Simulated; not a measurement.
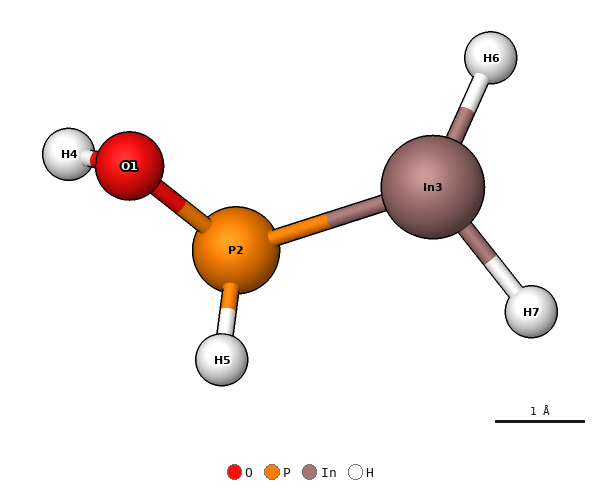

Fig. 1: The structure (ball-and-stick view, seen on its broad side; atoms are numbered from 1 in the order of the input). Sticks mark near contacts. Bond lengths as drawn: H–In 1.80 Å, H–O 0.96 Å, H–P 1.44 Å, In–P 2.62 Å and O–P 1.72 Å.

# Run report: InPH₄O (charge −1), single-point calculation

- system: InPH₄O, charge −1, multiplicity 2
- method: HF/def2-TZVP, UHF, core potentials def2-TZVP

The geometry was optimised with PBE0/def2-SVP.

Log
```
Functional definition: HF
  name "HF"
  exchange = exact_x
  correlation = 0
1242 factors; their error is unknown
mean field evaluation 1: about -16519.1184 eV, gradient 1.7e1 eV
mean field evaluation 2: about -16521.3833 eV, gradient 7.9e0 eV
mean field evaluation 4: about -16521.8987 eV, gradient 1.0e0 eV
mean field evaluation 8: about -16521.9360 eV, gradient 1.8e-1 eV
mean field evaluation 16: about -16522.1920 eV, gradient 2.1e-5 eV
mean field evaluation 32: about -16521.9360 eV, gradient 1.8e-1 eV
mean field -16522.19198171 eV, -607.1793561838 hartree, gradient 2.1e-5 eV, S^2 0.759268; 1 other end points of the search recorded, 0 dependent functions left out
reference -16522.19198171 eV, -607.1793561838 hartree; 25, 24 occupied and 117, 118 virtual orbitals, 1242 factors
Total energy: -16522.19198171 eV, -607.1793561838 hartree
```

The run was set up as follows.

The input
```yaml
basis:
  gaussian: {orbitals: def2-TZVP}
crystal:
  periodic: [false, false, false]
  atoms:
    - {symbol: O, position_ang: [-2.000725, -0.141552, 0.183794]}
    - {symbol: P, position_ang: [-0.610267, -0.150179, -0.832859]}
    - {symbol: In, position_ang: [1.361938, 0.208496, 0.853591]}
    - {symbol: H, position_ang: [-2.709055, 0.190542, -0.375447]}
    - {symbol: H, position_ang: [-0.424273, -1.576163, -0.952337]}
    - {symbol: H, position_ang: [1.586445, 1.976599, 1.088793]}
    - {symbol: H, position_ang: [2.795837, -0.507742, 0.034466]}
total_charge: -1
magnetization: {spin_polarized: true, initial_magnetization: 1}
hamiltonian: {xc: hf}
```

Command:
```bash
dft run in.yaml --threads 1 --pin off --max-ram 3480MiB --events-out events.jsonl --progress --plain --runs-dir runs
```

Key numbers

| quantity | value |
| --- | --- |
| outcome | converged |
| total energy | −607.179356 hartree |
| basis functions | 142 |
| ⟨S²⟩ | 0.759 |
| SCF solution under orbital rotations | stable |
| hardware | 1 thread of Arm Neoverse V1, 24 GiB of memory available, shared host |
| wall time | 7.2 s |
| peak memory | 0.33 GiB |
